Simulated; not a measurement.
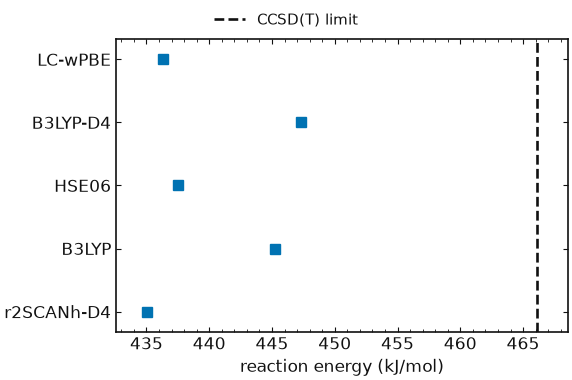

Electronic reaction energy of C₂HF₅ (FC(F)C(F)(F)F) → C₂F₅ (F[C](F)C(F)(F)F) [doublet] + H ([H]) [doublet] (SMILES in brackets) at several levels (functionals in def2-TZVPP unless a basis is named), isolated molecules at PBE0-D4 triple-zeta geometries, minima by their frequencies, no zero-point or thermal terms. The line is frozen-core CCSD(T) at the basis limit (MP2 extrapolated from triple and quadruple zeta, plus CCSD(T) less MP2 in a smaller set). No dispersion term is added to LC-wPBE, HSE06 and B3LYP. The limit lies 7.6 kJ/mol from CCSD(T)/def2-TZVPP, so the line itself is uncertain by a part of that.

Question: What range do the values span, the line included?

Answer: From 435.1 kJ/mol (r2SCANh-D4) to 466.1 kJ/mol (CCSD(T) limit).

Question: Which level comes closest to the line (CCSD(T) limit), and which misses most?

Answer: Closest B3LYP-D4 (447.3 kJ/mol), against 466.1 kJ/mol; farthest r2SCANh-D4 (435.1 kJ/mol).
